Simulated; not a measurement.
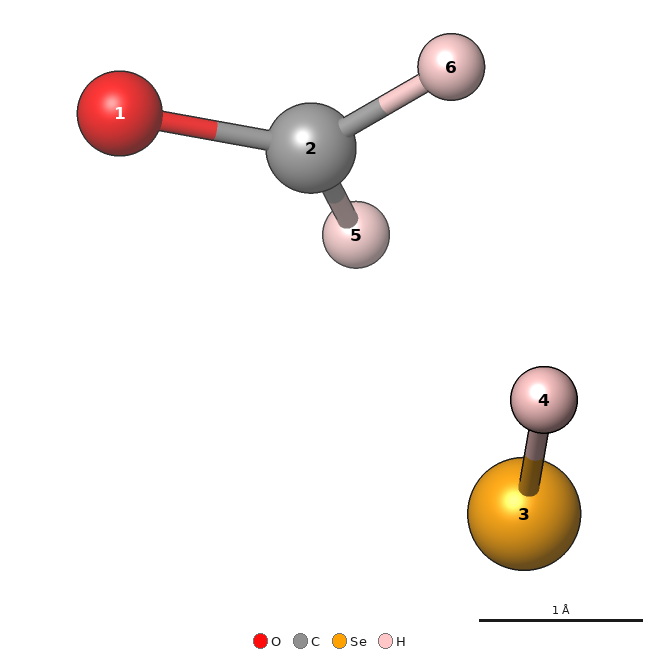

Orthographic view. Depth is shown by fading: the farther an atom, the more it takes the colour of the background. State: charge −1, singlet. The computed structure is the end point of a PBE-D4/def2-SVPD optimisation. No frequency run is at hand to confirm it as a minimum.

Give the distance matrix in Å.

```tsv
atom	O1	C2	Se3	H4	H5	H6
O1	0.00					
C2	1.24	0.00				
Se3	3.59	2.83	0.00			
H4	3.78	3.20	1.49	0.00		
H5	2.07	1.12	2.86	3.69	0.00	
H6	2.07	1.12	2.85	2.85	1.88	0.00
```

Run time: the run behind this (6 atoms in its input) took 66 s of wall time on 2 threads of Arm Neoverse V1. The host was shared, so the time is rough. The program was a development build.
